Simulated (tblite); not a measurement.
Geometry relaxation, with input and output: C5H17N3Si (part 1 of 2)

System: C5H17N3Si, SMILES CN[Si](N)(NC)C(C)C.
Method: GFN2-xTB geometry optimisation, gas phase (tblite 0.8.0).

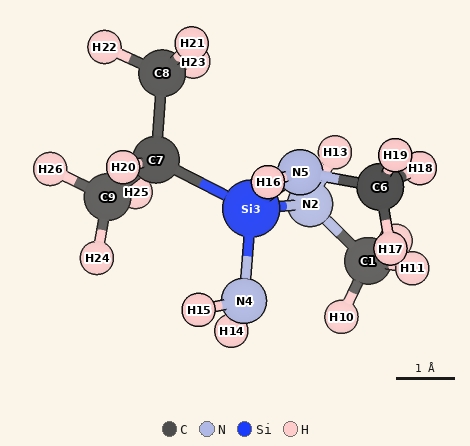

Figure 1. The structure as given in the input (ball-and-stick view, seen at a tilt; atoms are numbered from 1 in the order of the input). Bond lengths as drawn: C–C 1.53 to 1.54 Å, C–H 1.09 to 1.11 Å, C–N 1.45 to 1.47 Å, C–Si 1.88 Å, H–N 1.00 to 1.03 Å and N–Si 1.66 to 1.67 Å.

## Input file
```
{"job": {"xc": "GFN2-xTB", "basis": "xTB", "kind": "relax"}, "charge": 0, "multiplicity": 1}
C      2.472400    -1.143800    -0.121500
N      1.062800    -0.882300    -0.439100
Si     0.065500     0.262300     0.229300
N      0.716000     0.651300     1.701600
N      0.309400     1.660700    -0.649400
C      1.578800     2.207100    -1.102000
C     -1.739900    -0.250400     0.307100
C     -2.372800    -0.500300    -1.059800
C     -1.987300    -1.478600     1.209200
H      2.597200    -1.424800     0.933000
H      3.095600    -0.277900    -0.340700
H      2.820900    -1.982100    -0.724900
H      0.973400    -0.795700    -1.428300
H      0.899700    -0.226000     2.201200
H      0.043600     1.163300     2.276100
H     -0.187300     2.409100    -0.164300
H      2.245100     2.443200    -0.253400
H      2.101000     1.519900    -1.781200
H      1.409200     3.140800    -1.645300
H     -2.278400     0.588900     0.768600
H     -2.300900     0.382400    -1.706700
H     -3.446100    -0.733500    -0.958200
H     -1.897600    -1.338200    -1.569500
H     -1.634900    -1.312700     2.227000
H     -1.492600    -2.366600     0.822800
H     -3.073900    -1.693400     1.281500
```

The first line tells a small driver script what to run in tblite; the rest is the geometry in Å.

Machine: 1 CPU thread, shared host.

Launched with:
```bash
OMP_NUM_THREADS=1 python <driver script> task.json out
```

## The program's output
```
step      E/eV     max force
  0    -812.89376    3.986
  1    -813.20523    1.293
  2    -813.30652    0.888
  3    -813.43388    0.718
  4    -813.48732    0.685
  5    -813.54530    0.547
  6    -813.58040    0.481
  7    -813.60651    0.349
  8    -813.62201    0.302
  9    -813.63212    0.214
 10    -813.63888    0.159
 11    -813.64600    0.284
 12    -813.65333    0.308
 13    -813.65987    0.186
 14    -813.66543    0.163
 15    -813.67033    0.157
 16    -813.67469    0.210
 17    -813.67821    0.147
 18    -813.68095    0.113
 19    -813.68364    0.126
 20    -813.68690    0.168
 21    -813.69078    0.172
 22    -813.69519    0.136
 23    -813.69990    0.141
 24    -813.70422    0.125
 25    -813.70713    0.131
 26    -813.70863    0.071
 27    -813.70962    0.069
 28    -813.71077    0.072
 29    -813.71222    0.102
 30    -813.71385    0.095
 31    -813.71546    0.095
 32    -813.71703    0.079
 33    -813.71860    0.101
 34    -813.72020    0.101
 35    -813.72177    0.091
 36    -813.72346    0.094
 37    -813.72543    0.095
 38    -813.72781    0.099
 39    -813.73009    0.101
 40    -813.73201    0.102
 41    -813.73353    0.088
 42    -813.73518    0.079
 43    -813.73730    0.083
 44    -813.73991    0.118
 45    -813.74224    0.126
 46    -813.74432    0.114
 47    -813.74627    0.103
 48    -813.74882    0.082
 49    -813.75021    0.074
 50    -813.75151    0.100
 51    -813.75318    0.108
 52    -813.75599    0.132
 53    -813.75930    0.133
 54    -813.76216    0.129
 55    -813.76257    0.176
 56    -813.76475    0.074
 57    -813.76557    0.064
 58    -813.76780    0.055
 59    -813.76837    0.072
 60    -813.76915    0.066
 61    -813.76983    0.049
 62    -813.77038    0.051
 63    -813.77088    0.049
 64    -813.77140    0.050
 65    -813.77203    0.072
 66    -813.77282    0.080
 67    -813.77373    0.066
 68    -813.77462    0.080
 69    -813.77534    0.068
 70    -813.77597    0.109
 71    -813.77682    0.074
 72    -813.77807    0.067
 73    -813.77870    0.067
 74    -813.77946    0.063
 75    -813.78020    0.061
 76    -813.78127    0.058
 77    -813.78248    0.081
 78    -813.78352    0.068
 79    -813.78426    0.052
 80    -813.78476    0.059
 81    -813.78529    0.038
 82    -813.78529    0.038
 83    -813.78551    0.036
 84    -813.78601    0.032
 85    -813.78620    0.032
 86    -813.78652    0.029
 87    -813.78670    0.034
 88    -813.78693    0.038
 89    -813.78714    0.035
 90    -813.78735    0.031
 91    -813.78753    0.032
 92    -813.78773    0.036
 93    -813.78797    0.041
 94    -813.78825    0.039
 95    -813.78849    0.030
 96    -813.78869    0.025
 97    -813.78887    0.030
 98    -813.78907    0.034
 99    -813.78930    0.032
100    -813.78954    0.036
101    -813.78980    0.040
102    -813.79015    0.049
103    -813.79059    0.055
104    -813.79103    0.051
105    -813.79136    0.037
106    -813.79161    0.033
107    -813.79189    0.048
108    -813.79223    0.053
109    -813.79254    0.038
110    -813.79278    0.031
111    -813.79299    0.033
112    -813.79325    0.045
113    -813.79359    0.046
114    -813.79392    0.038
115    -813.79417    0.034
116    -813.79441    0.037
117    -813.79472    0.056
118    -813.79511    0.057
119    -813.79550    0.045
120    -813.79580    0.029
121    -813.79603    0.034
122    -813.79624    0.038
123    -813.79644    0.029
124    -813.79661    0.028
125    -813.79679    0.037
126    -813.79701    0.033
127    -813.79736    0.033
128    -813.79751    0.028
129    -813.79765    0.023
130    -813.79775    0.023
131    -813.79785    0.023
132    -813.79792    0.019
133    -813.79798    0.017
134    -813.79804    0.019
135    -813.79814    0.024
136    -813.79825    0.023
137    -813.79835    0.020
138    -813.79843    0.017
139    -813.79850    0.016
140    -813.79858    0.020
141    -813.79866    0.020
142    -813.79874    0.016
143    -813.79880    0.016
144    -813.79886    0.012
145    -813.79890    0.014
146    -813.79895    0.015
147    -813.79900    0.016
148    -813.79906    0.015
149    -813.79911    0.015
150    -813.79917    0.013
151    -813.79924    0.015
152    -813.79933    0.018
153    -813.79941    0.019
154    -813.79949    0.016
155    -813.79955    0.016
156    -813.79961    0.015
157    -813.79967    0.017
158    -813.79972    0.016
159    -813.79977    0.013
160    -813.79981    0.013
161    -813.79985    0.013
162    -813.79989    0.016
163    -813.79992    0.015
164    -813.79995    0.012
165    -813.79998    0.013
166    -813.80001    0.013
167    -813.80003    0.008
168    -813.80004    0.007
169    -813.80005    0.006
170    -813.80006    0.007
171    -813.80007    0.006
172    -813.80009    0.007
173    -813.80010    0.008
174    -813.80013    0.012
175    -813.80016    0.014
176    -813.80021    0.016
177    -813.80026    0.012
178    -813.80028    0.010
179    -813.80030    0.012
180    -813.80032    0.011
181    -813.80035    0.014
182    -813.80038    0.009
183    -813.80040    0.009
184    -813.80041    0.008
185    -813.80043    0.011
186    -813.80046    0.012
187    -813.80048    0.009
188    -813.80050    0.008
189    -813.80052    0.009
190    -813.80053    0.009
191    -813.80055    0.007
192    -813.80056    0.006
193    -813.80057    0.006
194    -813.80058    0.007
195    -813.80059    0.008
196    -813.80061    0.007
197    -813.80062    0.007
198    -813.80063    0.006
199    -813.80064    0.007
200    -813.80065    0.008
201    -813.80066    0.006
202    -813.80067    0.007
203    -813.80067    0.007
204    -813.80068    0.007
205    -813.80069    0.007
206    -813.80070    0.008
207    -813.80072    0.009
208    -813.80073    0.010
209    -813.80075    0.013
210    -813.80078    0.012
211    -813.80079    0.008
212    -813.80080    0.006
213    -813.80081    0.006
214    -813.80082    0.006
215    -813.80082    0.004
```

## Trajectory as extended XYZ (Å, eV, eV/Å), 12 frames, from step=0 to step=215
```
26
Properties=species:S:1:pos:R:3:forces:R:3 step=0 energy=-812.89376
C     2.4724   -1.1438   -0.1215   -0.4670  -0.1260   0.1050
N     1.0628   -0.8823   -0.4391    1.9450  -2.2530  -0.6900
Si    0.0655    0.2623    0.2293   -1.3940  -0.6560  -0.8080
N     0.7160    0.6513    1.7016    0.4310  -0.3740   3.9450
N     0.3094    1.6607   -0.6494   -0.3930   2.9730  -1.3020
C     1.5788    2.2071   -1.1020    0.2050   0.0470   0.1110
C    -1.7399   -0.2504    0.3071   -0.8510  -0.4410   0.0480
C    -2.3728   -0.5003   -1.0598   -0.4330   0.1120  -0.2150
C    -1.9873   -1.4786    1.2092   -0.4460   0.1770  -0.0270
H     2.5972   -1.4248    0.9330   -0.2170   0.2580  -0.3130
H     3.0956   -0.2779   -0.3407    0.0970   0.0580   0.1190
H     2.8209   -1.9821   -0.7249   -0.0290  -0.0260  -0.0250
H     0.9734   -0.7957   -1.4283    0.0710  -0.3780  -0.7450
H     0.8997   -0.2260    2.2012    0.2370   0.6730   0.2080
H     0.0436    1.1633    2.2761    0.5490  -0.0290   0.0720
H    -0.1873    2.4091   -0.1643    0.0520   0.1030  -0.5710
H     2.2451    2.4432   -0.2534   -0.0840  -0.1830  -0.2110
H     2.1010    1.5199   -1.7812   -0.3120   0.0330   0.3170
H     1.4092    3.1408   -1.6453   -0.0850  -0.1150  -0.0220
H    -2.2784    0.5889    0.7686   -0.0320  -0.0670  -0.0590
H    -2.3009    0.3824   -1.7067    0.1240  -0.2020   0.2270
H    -3.4461   -0.7335   -0.9582    0.3560   0.0300   0.0200
H    -1.8976   -1.3382   -1.5695    0.0200   0.0880   0.1070
H    -1.6349   -1.3127    2.2270    0.0740   0.0810  -0.0780
H    -1.4926   -2.3666    0.8228    0.0190   0.1000  -0.0820
H    -3.0739   -1.6934    1.2815    0.5630   0.1190  -0.1300
26
Properties=species:S:1:pos:R:3:forces:R:3 step=19 energy=-813.68364
C     2.4552   -1.1577   -0.1464   -0.0070  -0.0100   0.0430
N     1.0728   -0.9287   -0.5039   -0.0290  -0.0430   0.0230
Si    0.1040    0.2869    0.2484    0.0020   0.0210   0.0300
N     0.7241    0.5173    1.8618   -0.0080  -0.0150   0.0470
N     0.2312    1.7792   -0.6242   -0.0450   0.0020  -0.0270
C     1.5240    2.2404   -1.0826   -0.0160  -0.0280  -0.0110
C    -1.7364   -0.2247    0.2778    0.0620   0.0690   0.0140
C    -2.3570   -0.4878   -1.0873    0.0130  -0.0020  -0.0210
C    -1.9514   -1.4372    1.1759    0.0020  -0.0090   0.0030
H     2.4969   -1.3659    0.9178    0.0450  -0.0670   0.0780
H     3.1136   -0.3025   -0.3305   -0.0360   0.0470  -0.1110
H     2.8418   -2.0171   -0.6930   -0.0010  -0.0400   0.0170
H     0.9252   -1.0183   -1.4977    0.0130  -0.0150  -0.0090
H     0.9759   -0.2863    2.4153   -0.0150  -0.0290  -0.0640
H     0.1779    1.1424    2.4361    0.0640   0.0000   0.0320
H    -0.3648    2.5426   -0.3469    0.0100   0.0250   0.0110
H     2.2284    2.4402   -0.2689   -0.0510   0.0770   0.0750
H     1.9585    1.4576   -1.6994    0.0290  -0.0060  -0.0770
H     1.4132    3.1412   -1.6834   -0.0030   0.0100  -0.0310
H    -2.2794    0.6133    0.7256   -0.0650   0.0250   0.0180
H    -2.2619    0.3773   -1.7358    0.0400   0.0580  -0.0030
H    -3.4148   -0.7214   -0.9773   -0.0610  -0.0060  -0.0340
H    -1.8747   -1.3321   -1.5700    0.0550  -0.0480  -0.0090
H    -1.5783   -1.2559    2.1803    0.0180   0.0290   0.0250
H    -1.4344   -2.3036    0.7743    0.0490  -0.0190  -0.0320
H    -3.0106   -1.6766    1.2472   -0.0640  -0.0280   0.0140
26
Properties=species:S:1:pos:R:3:forces:R:3 step=39 energy=-813.73009
C     2.4158   -1.1879   -0.1450    0.0240  -0.0200  -0.0110
N     1.0135   -0.9724   -0.4321    0.0220  -0.0330   0.0270
Si    0.0948    0.3012    0.2887    0.0840   0.0480  -0.0280
N     0.7943    0.4524    1.8787   -0.0510  -0.0150  -0.0040
N     0.2106    1.7779   -0.6156    0.0270   0.0350   0.0200
C     1.4778    2.2988   -1.0887   -0.0340   0.0170   0.0080
C    -1.7511   -0.1992    0.2918    0.0630   0.0400   0.0040
C    -2.2799   -0.4545   -1.1133    0.0030  -0.0080  -0.0300
C    -1.9536   -1.4274    1.1693    0.0030  -0.0250   0.0160
H     2.5455   -1.2659    0.9320   -0.0050  -0.0020  -0.0220
H     3.0669   -0.3777   -0.4922   -0.0440   0.0090  -0.0630
H     2.7492   -2.1170   -0.6077   -0.0100  -0.0330   0.0200
H     0.7935   -1.1866   -1.3935    0.0210   0.0420   0.0410
H     0.9527   -0.4081    2.3808   -0.0220   0.0660   0.0150
H     0.3899    1.1325    2.5048    0.0230  -0.0350  -0.0300
H    -0.4150    2.5279   -0.3611    0.0120  -0.0340   0.0070
H     2.1305    2.6437   -0.2769   -0.0460  -0.0260  -0.0280
H     2.0009    1.5140   -1.6347   -0.0540   0.0180   0.0740
H     1.3032    3.1331   -1.7711    0.0050  -0.0390   0.0120
H    -2.3399    0.6141    0.7258    0.0100   0.0540   0.0000
H    -2.1178    0.4176   -1.7396    0.0050   0.0130  -0.0420
H    -3.3451   -0.6812   -1.1074   -0.0390   0.0010   0.0580
H    -1.7606   -1.2999   -1.5549    0.0240  -0.0320  -0.0460
H    -1.6197   -1.2275    2.1840    0.0040  -0.0120   0.0470
H    -1.3771   -2.2609    0.7795    0.0270  -0.0460  -0.0060
H    -3.0002   -1.7245    1.2118   -0.0530   0.0180  -0.0400
26
Properties=species:S:1:pos:R:3:forces:R:3 step=58 energy=-813.76780
C     2.4281   -1.2523   -0.2194    0.0230   0.0020   0.0090
N     1.0120   -1.0232   -0.3786    0.0030   0.0120  -0.0340
Si    0.1425    0.2802    0.3390   -0.0230   0.0030  -0.0230
N     0.8474    0.4188    1.9239   -0.0020  -0.0230  -0.0030
N     0.2048    1.7789   -0.5278    0.0160   0.0040   0.0180
C     1.4142    2.3728   -1.0493   -0.0130  -0.0050   0.0290
C    -1.7075   -0.1924    0.2855   -0.0470  -0.0270   0.0060
C    -2.2042   -0.4377   -1.1364    0.0070   0.0070   0.0030
C    -1.9897   -1.4227    1.1392    0.0010  -0.0220   0.0190
H     2.6939   -1.0518    0.8139    0.0190   0.0310   0.0110
H     3.0439   -0.6092   -0.8591    0.0000  -0.0130  -0.0230
H     2.6626   -2.2933   -0.4511    0.0090  -0.0050   0.0110
H     0.6965   -1.3080   -1.2931   -0.0060  -0.0030  -0.0080
H     0.8803   -0.4085    2.4981   -0.0020  -0.0170  -0.0270
H     0.5651    1.2010    2.4911   -0.0080   0.0410   0.0120
H    -0.4637    2.4854   -0.2583    0.0150   0.0030  -0.0330
H     1.9774    2.9272   -0.2891    0.0090  -0.0130  -0.0200
H     2.0509    1.5786   -1.4326   -0.0200   0.0350   0.0230
H     1.1701    3.0553   -1.8680    0.0300  -0.0320   0.0230
H    -2.2881    0.6373    0.7022   -0.0200   0.0020  -0.0210
H    -2.0098    0.4282   -1.7640   -0.0120  -0.0110  -0.0060
H    -3.2760   -0.6432   -1.1438    0.0370   0.0240  -0.0060
H    -1.6933   -1.2971   -1.5657   -0.0270   0.0140  -0.0050
H    -1.7743   -1.2234    2.1862    0.0070  -0.0100   0.0160
H    -1.3699   -2.2549    0.8153    0.0100  -0.0060   0.0010
H    -3.0343   -1.7233    1.0550   -0.0040   0.0120   0.0290
```

The GFN2-xTB geometry optimisation behind this (26 atoms in its input) needed 1.8 s (wall time) on one thread of Arm Neoverse V2. The machine was shared with other jobs.
